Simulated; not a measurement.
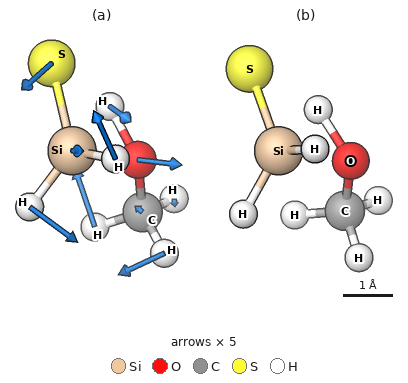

The structure of CH₆OSSi before (left) and after (right) a constrained relaxation, at one scale. The blue arrows give the displacements, magnified 5 times.

Style: ball-and-stick. Shown from a free direction.

The reaction that was planned forms O2–H5 and breaks Si1–O2, S4–H5 (atoms numbered from 1 in input order).

The calculation used RKS PBE0-D4/def2-SVP.

The input:
```yaml
crystal:
  periodic: [false, false, false]
  atoms:
    - {symbol: Si, position_ang: [-1.462000, 0.630700, 0.412100]}
    - {symbol: O, position_ang: [0.542500, 0.129000, 0.379900]}
    - {symbol: C, position_ang: [1.117100, -0.923000, -0.332600]}
    - {symbol: S, position_ang: [-0.770800, 2.486200, -0.083500]}
    - {symbol: H, position_ang: [0.606700, 1.338200, -0.021900]}
    - {symbol: H, position_ang: [-2.043500, -0.255600, -0.585600]}
    - {symbol: H, position_ang: [-1.806100, 0.219700, 1.760300]}
    - {symbol: H, position_ang: [2.202700, -0.807400, -0.325800]}
    - {symbol: H, position_ang: [0.760100, -0.956200, -1.367100]}
    - {symbol: H, position_ang: [0.853400, -1.861500, 0.164000]}
basis:
  gaussian: {orbitals: def2-SVP}
hamiltonian: {xc: pbe0, dispersion: d4}
relax: {f_tol: 0.08, max_steps: 120, escape_saddle: false, constraints: [{distance: [1, 4]}, {distance: [0, 1]}, {distance: [3, 4]}]}
```

Summarise the run.

Answer. The largest move after the best rigid fit is that of H9, 0.26 Å. By element the largest moves are H 0.26 Å, S 0.22 Å, O 0.20 Å, Si 0.07 Å, C 0.05 Å. Near-neighbour distances that change, for instance: Si1–H5 2.229 → 2.068 Å, Si1–H7 1.451 → 1.488 Å, Si1–H6 1.456 → 1.493 Å, O2–C3 1.394 → 1.413 Å. Among the angles between lasting bonds that change: C3–O2–H5 122.2° → 114.0°. The optimiser took 8 steps.

The PBE0-D4/def2-SVP run behind this (10 atoms in its input) took 14 s on 4 threads (processor not recorded). The program was a development build.
